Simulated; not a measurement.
```sh
dft run in.yaml --threads 2 --pin off --events-out ev --progress --plain --max-ram 4352MiB
```

```yaml
crystal:
  periodic: [false, false, false]
  atoms:
    - {symbol: F, position_ang: [-0.421152, 0.301455, -0.685718]}
    - {symbol: Ge, position_ang: [-0.158227, -0.551996, 1.352482]}
    - {symbol: F, position_ang: [1.500143, -0.498924, 1.051153]}
    - {symbol: H, position_ang: [-1.103839, 0.571091, -1.267149]}
basis:
  gaussian: {orbitals: def2-TZVPP}
total_charge: 1
hamiltonian: {xc: r2scan, dispersion: d4}
```

Describe the molecule in this file.

The species is F₂GeH⁺. Judged by distances it falls into 2 fragments: HF, GeF. The point group is Cs. All atoms lie on one plane.

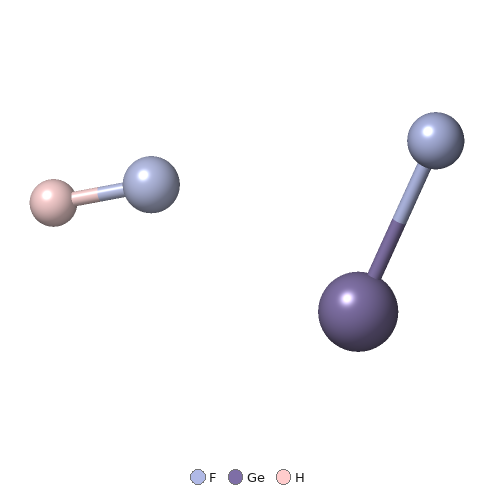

Time and hardware: the r2SCAN-D4/def2-TZVPP run behind this (4 atoms in its input) took 6.5 s on 2 threads of AMD EPYC 7571. The host was shared, and the program was a development build.
